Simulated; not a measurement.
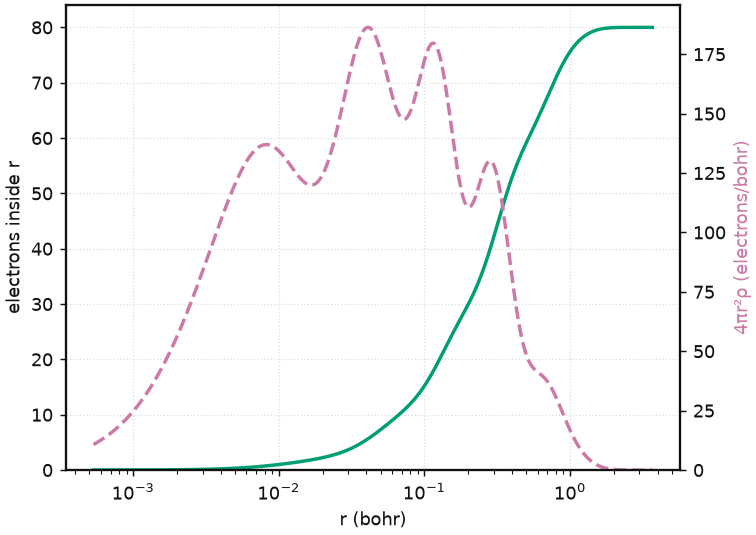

Pu¹⁴⁺ (Z = 94, 80 electrons); electrons: [Xe] 4f14 5d10 6s2. The calculation used the in-house radial solver at this level: scalar-relativistic Kohn-Sham, LB94 model potential, spin-polarised, spherical densities, finite nucleus.

```
Z 94
configuration [Hg] 6p0 7s0 5f0 6d0
relativity scalar-relativistic
functional lda,pw
spin polarised
nucleus finite rms 5.8948 fm
c 137.035999084
```

The run was one of a batch (task.json lists them), launched with:
```bash
python run_ks.py task.json out
```

The plot shows the number of electrons inside radius r (solid) and the radial density 4πr²ρ (dashed).

Question: What does the plot show?

Answer: The count levels off at 80 electrons. Half of them lie within 0.283 bohr, 90 % within 0.840 bohr and 99 % within 1.42 bohr. The radial density has minima at 0.0167, 0.0726 and 0.202 bohr, where the count stands at 1.8, 10.9 and 30.1; these part the shells that the density resolves.

Time and hardware: the run behind this took 21 s of wall time on one thread (processor not recorded).
